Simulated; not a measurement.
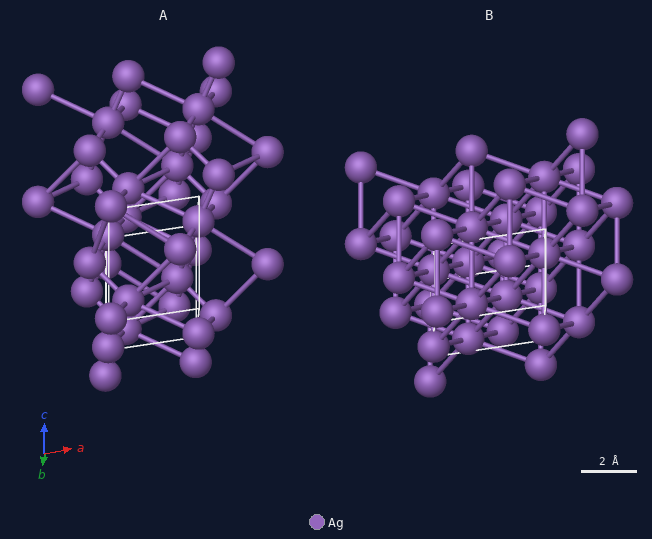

Two geometries of a crystal of Ag (built on the Se_154 type) (coarse preliminary run), drawn at one scale. One is the start of a relaxation, the other its converged end. Style: ball-and-stick. Shown: the cell of the calculation, repeated 1 × 1 × 2 with one cell outlined, from a free direction.

The calculation used an electronic-structure code, DFT PBE, scalar-relativistic, plane waves, PAW. Settings: plane-wave cutoff 420 eV; k-point mesh 6 × 6 × 4; occupations gaussian; smearing width 0.1 eV; no spin polarisation; cell and atoms relaxed; force threshold 0.04 eV/Å; at most 70 steps.

### Which one is relaxed?

Structure B is the relaxed one. Case: Se type (P3_221, No. 154). The largest moves relative to the cell, 0.54 Å, are those of Ag atoms. The volume changes by +2.4 %, with a = b 3.776 → 4.628 Å (+22.6 %), c 4.291 → 2.925 Å (−31.8 %). Near-neighbour distances that change, for instance: Ag–Ag 4.291 → 2.925 Å, Ag–Ag 2.015 → 2.845 Å, Ag–Ag 3.006 → 2.844 Å. Among the angles between lasting bonds that change: Ag–Ag–Ag 104.8° → 71.1°, Ag–Ag–Ag 77.8° → 108.9°, Ag–Ag–Ag 99.9° → 71.1°. The space group (tolerance 0.01 Å) goes from P3_221 (No. 154) to R-3m (No. 166). After 14 accepted moves (16 points after the start) the energy has fallen by 3430 meV per atom. Largest force component: 19 eV/Å at the start, 0.0024 eV/Å at the end. Pressure: 91.59 GPa at the start and −0.02 GPa at the end. The SCF was repeated twice at an unchanged geometry on a basis and grid sized afresh for the cell, which shifted the energy by 33.6 meV per atom at most. The run took of the order of 50 core-seconds on a shared host.
